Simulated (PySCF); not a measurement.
# C$_{5}$H$_{4}$F$_{2}$: NMR shielding calculation

System: C$_{5}$H$_{4}$F$_{2}$.
Method: GIAO HF/pcSseg-1 NMR shielding, non-relativistic, gas phase (PySCF 2.14.0).

The geometry comes from this level: GFN2-xTB. Figures and captions count atoms from 1; the log counts them from 0 in places.

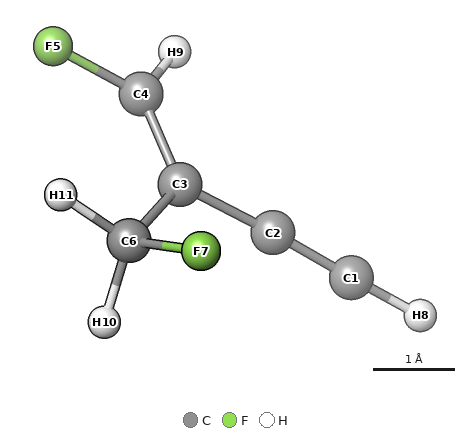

Fig. 1: The structure (ball-and-stick view, seen at a tilt; atoms are numbered from 1 in the order of the input).

**Input file**
```
{"job": {"kind": "nmr", "xc": "HF", "basis": "pcSseg-1", "pop": true}, "charge": 0, "multiplicity": 1}
C      2.341288    -0.774248    -0.018415
C      1.255639    -0.265301    -0.071816
C     -0.060527     0.249478    -0.126398
C     -0.267957     1.563091    -0.194153
F     -1.498709     2.088951    -0.253134
C     -1.184966    -0.754054    -0.103215
F     -1.119617    -1.532200     1.026842
H      3.301262    -1.194289     0.029189
H      0.508259     2.313096    -0.222781
H     -1.111267    -1.438230    -0.957590
H     -2.157981    -0.253623    -0.094574
```

The first line tells a small driver script what to run in PySCF; the rest is the geometry in Å.

Hardware: 1 CPU thread, shared host.

Run as:
```bash
OMP_NUM_THREADS=1 python <driver script> task.json out
```

**Log**
```
final grid: 100736 points
cycle   1  E = -390.2369907003  dE =  1.527e+00  |g| = 7.671e-01  |ddm| = 3.165e+00
cycle   2  E = -390.3493302039  dE = -1.123e-01  |g| = 4.475e-01  |ddm| = 9.711e-01
cycle   3  E = -390.3837186110  dE = -3.439e-02  |g| = 8.487e-02  |ddm| = 4.002e-01
cycle   4  E = -390.3857056879  dE = -1.987e-03  |g| = 3.020e-02  |ddm| = 1.370e-01
cycle   5  E = -390.3859550554  dE = -2.494e-04  |g| = 9.744e-03  |ddm| = 3.956e-02
cycle   6  E = -390.3859831026  dE = -2.805e-05  |g| = 2.587e-03  |ddm| = 1.294e-02
cycle   7  E = -390.3859870753  dE = -3.973e-06  |g| = 9.021e-04  |ddm| = 5.930e-03
cycle   8  E = -390.3859875322  dE = -4.570e-07  |g| = 2.845e-04  |ddm| = 2.042e-03
cycle   9  E = -390.3859875794  dE = -4.713e-08  |g| = 8.706e-05  |ddm| = 7.202e-04
cycle  10  E = -390.3859875853  dE = -5.961e-09  |g| = 4.299e-05  |ddm| = 2.049e-04
cycle  11  E = -390.3859875868  dE = -1.449e-09  |g| = 1.803e-05  |ddm| = 1.030e-04
cycle  12  E = -390.3859875872  dE = -4.342e-10  |g| = 8.308e-06  |ddm| = 4.986e-05
converged SCF energy = -390.3859875872

GIAO shielding tensors (ppm)
atom      isotropic    diamagn.    paramagn.     s11        s22        s33       span
  0 C       99.216     260.907    -161.691     32.744     48.263    216.642    183.898
  1 C      118.964     254.851    -135.887     16.148     22.180    318.564    302.415
  2 C       82.762     257.412    -174.650    -31.334    116.136    163.483    194.817
  3 C       27.184     247.454    -220.271    -89.829     78.226     93.155    182.985
  4 F      338.674     472.633    -133.960    257.193    316.647    442.180    184.987
  5 C      121.358     232.702    -111.344     94.101    102.312    167.659     73.558
  6 F      445.438     472.302     -26.864    413.118    438.316    484.879     71.761
  7 H       28.945      32.669      -3.724     24.488     24.627     37.720     13.232
  8 H       24.838      28.826      -3.987     21.653     24.303     28.560      6.907
  9 H       27.340      26.573       0.767     23.754     26.805     31.462      7.708
 10 H       26.566      27.302      -0.736     22.046     26.984     30.667      8.621
```

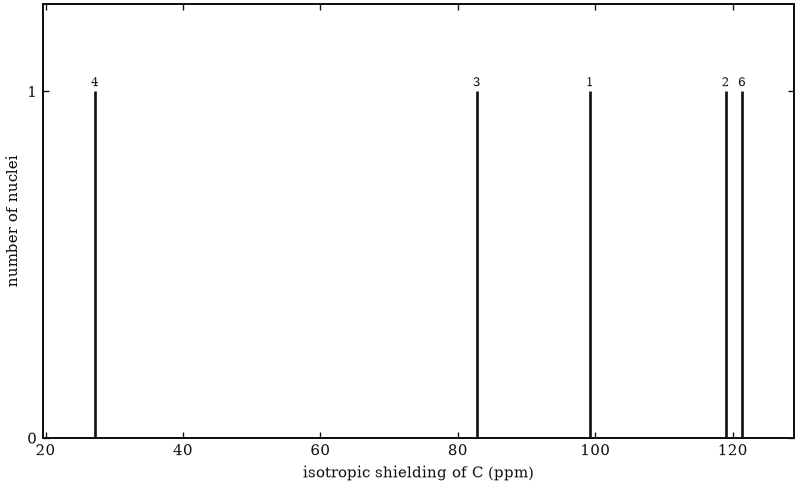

Fig. 2: Isotropic shieldings of the carbon nuclei in this fixed geometry, labelled by atom number; shielding grows to the right, so chemical shift grows to the left. The least shielded is C4 (27.2 ppm), the most shielded C6 (121.4 ppm).

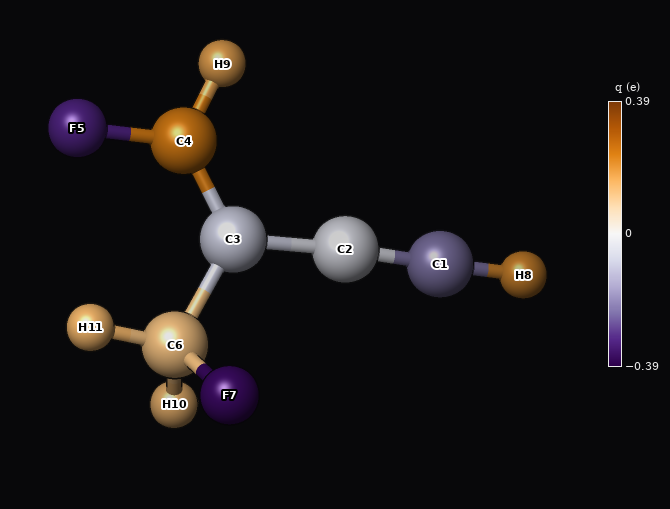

Fig. 3: IAO charges, as the colour of each atom (ball-and-stick view, seen at a tilt; atoms are numbered from 1 in the order of the input). By element: C −0.22 to +0.24, F −0.37 to −0.31 and H +0.14 to +0.20 e.

**Summary**

| quantity | value |
| --- | --- |
| outcome | converged |
| total energy | −390.385988 hartree |
| HOMO | −9.75 eV |
| LUMO | 2.81 eV |
| dipole moment | 2.19 D |
| isotropic shielding, C | 27.2 to 121.4 ppm |
| isotropic shielding, F | 338.7 to 445.4 ppm |
| isotropic shielding, H | 24.8 to 28.9 ppm |
| wall time | 9.2 s |
| peak memory | 0.73 GiB |

**Notes**

Settings noted for this run: HF/pcSseg-1.

Hardware used: one thread of Arm Neoverse N1. The machine was shared with other jobs.
